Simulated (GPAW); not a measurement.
# The band structure of GeS

A single layer of GeS with a rectangular cell, 2.4 Å from its lowest to its highest nuclei, a = 3.931 Å and b = 3.720 Å in the plane. The plot shows bands calculated in GPAW with the LDA functional (a plane-wave cutoff of 450 eV). Dots are the computed points. Zero is the top of the valence band.

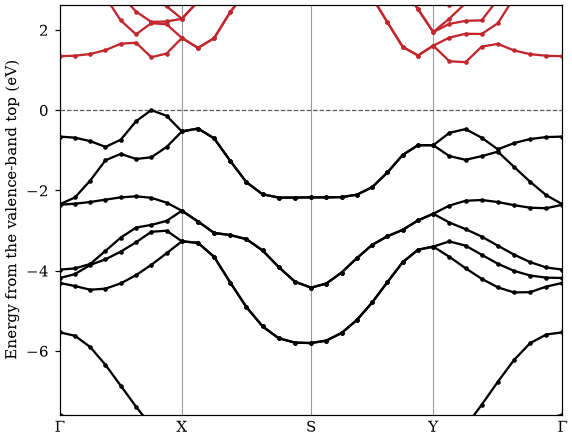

Along this path the valence-band top lies between X and Γ (about 25 % of the way from X) and the conduction-band bottom between Y and Γ (about 25 % of the way from Y). The gap between them is 1.19 eV and indirect; the smallest vertical gap is 1.32 eV, between X and Γ (about 25 % of the way from X). Gaps from LDA tend to fall short of measured ones, often by a third or more. Spin–orbit coupling isn't included.

| point | highest filled (eV) | lowest empty (eV) | difference (eV) |
| --- | --- | --- | --- |
| Γ | −0.66 | 1.34 | 2.00 |
| X | −0.53 | 1.80 | 2.33 |
| S | −2.17 | 3.43 | 5.60 |
| Y | −0.87 | 1.61 | 2.48 |

Some of these levels lie outside the frame of the plot.

Wall times in the study that this comes from, which may hold more runs than are used here (GPAW, LDA, GeS, 4 atoms, cutoff 450 eV), all on 16 MPI ranks of AMD EPYC 7R43 (Zen 3), shared host:

| run | k-mesh | wall time |
| --- | --- | --- |
| SCF | 8×10×1 | 8.4 s |
| bands | – | 7.9 s |

Each time is that of one step. Some steps read the files of earlier runs, which need not all be listed here.
